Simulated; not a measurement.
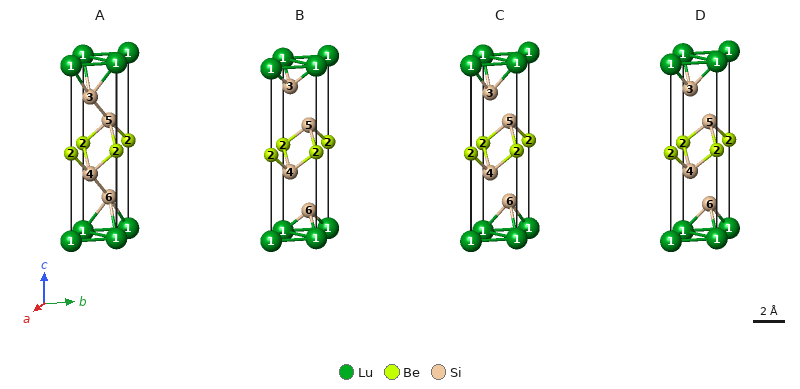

4 geometries from one relaxation of a crystal of LuBeSi4 (a generated structure, set up in P-3m1) (coarse preliminary run), in shuffled order. The picture is a ball-and-stick view of the cell of the calculation, seen slightly off an axis.

Method: DFT PBE, scalar-relativistic, plane waves, PAW. Set-up: plane-wave cutoff 420 eV; k-point mesh 6 × 6 × 2; occupations gaussian; smearing width 0.1 eV; no spin polarisation; cell and atoms relaxed; force threshold 0.04 eV/Å; at most 70 steps.

Question: Order the frames from highest to lowest energy.

Answer: B, D, C, A. They are steps 0, 2, 3, 9, at +7.531 eV per cell of the calculation, +2.095 eV per cell of the calculation, +0.812 eV per cell of the calculation relative to the last. After 8 accepted moves (9 points after the start) the energy has fallen by 7.531 eV per cell of the calculation. Largest force component: 8.8 eV/Å at the start, 0.0066 eV/Å at the end. Pressure: 32.05 GPa at the start and 0.18 GPa at the end. The SCF was repeated once at an unchanged geometry on a basis and grid sized afresh for the cell, which shifted the energy by 0.5 meV per cell of the calculation at most. The largest moves relative to the cell, 0.87 Å, are those of Si3 and Si6. Si6 goes along +c. Be and Lu stay in place. The volume changes by +2.6 %, with a = b 3.044 → 3.056 Å (+0.4 %), c 11.515 → 11.721 Å (+1.8 %). Among the contacts that change: Si3–Si5 3.363 → 2.550 Å, Lu1–Si3 2.294 → 2.960 Å, Be2–Si4 2.256 → 2.411 Å, Lu1–Lu1 3.044 → 3.056 Å. New near contacts form: Si3–Si5 (3.36 → 2.55 Å), Si4–Si6 (3.36 → 2.55 Å). Among the angles between lasting bonds that change: Lu1–Si6–Lu1 83.1° → 62.2°, Si4–Be2–Si5 95.2° → 101.3°, Be2–Si5–Be2 84.8° → 78.7°. The space group stays P-3m1 (No. 164). The run took 19 s on 1 thread of Intel(R) Xeon(R) 6975P-C (Granite Rapids) (shared host), peak memory 0.44 GiB.
